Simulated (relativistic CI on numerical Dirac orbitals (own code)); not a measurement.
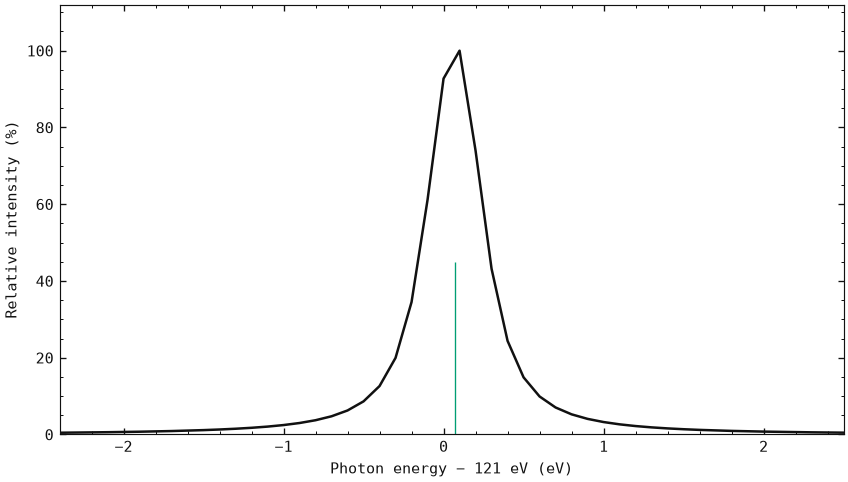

N₄,₅ X-ray absorption of La IV (La³⁺), [Xe], in a field of Oh symmetry with B40 = 1,920, B60 = 760 cm⁻¹ (Wybourne parameters). Sticks are the strongest transitions, on a scale of their own. Multiplet model: relativistic Dirac–Coulomb–Breit theory, one configuration a step, Slater integrals scaled by 0.7, 300 K, Voigt broadening (Lorentzian 0.3 eV, Gaussian 0.2 eV full widths), computed with a radial Dirac CI code.

### Give the peaks, the centroid and the ground-state spin.

The main maxima lie at 121.1 eV (100), heights in % of the largest; the centroid is at 121.0 eV. The ground state has S = 0.00.

Note: free-ion energies, so absolute edge positions are off by a few eV from solids; core and valence shell share one n, so the strongest features autoionise and are far broader and can lie several eV off in experiment.
